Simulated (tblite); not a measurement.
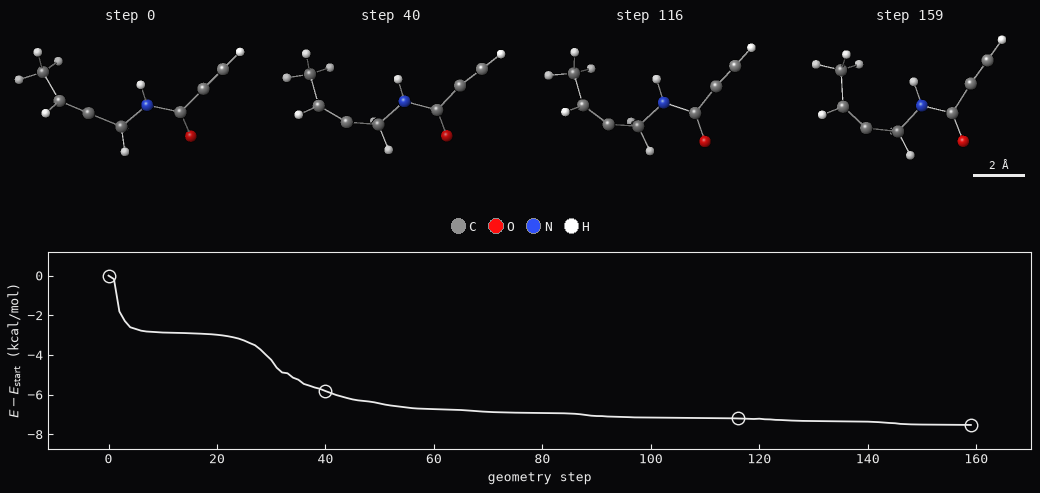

Frames of a relaxation of C7H8NO (multiplicity 2), marked on the history of the run. A ball-and-stick model, seen at a tilt.

The calculation used GFN2-xTB geometry optimisation, gas phase (tblite 0.8.0). 

### Describe the path.

After 159 geometry steps the energy has fallen by 7.53 kcal/mol. An H atom moves most after the best rigid fit: 1.22 Å. By element the largest moves are H 1.22 Å, O 1.09 Å, C 0.79 Å, N 0.51 Å. Among the contacts that change: C–C 1.485 → 1.518 Å, C–N 1.378 → 1.357 Å, C–C 1.429 → 1.448 Å, C–O 1.230 → 1.212 Å. Among the angles between lasting bonds that change: C–C–C 179.4° → 143.6°, C–C–H 116.9° → 113.2°, N–C–C 109.1° → 112.4°. Among other motions, groups turn about C–N by about 50°. From step 0 to 40: C and H atoms move most (0.54 Å), energy −5.82 kcal/mol. From step 40 to 116: the O atom moves most (0.57 Å), energy −1.38 kcal/mol. From step 116 to 159: an H atom moves most (0.62 Å), energy −0.33 kcal/mol.

The GFN2-xTB geometry optimisation behind this (17 atoms in its input) needed 1 s of wall time on one thread of Arm Neoverse V1, with a peak memory of 0.18 GiB. The host was shared, so the time is rough.
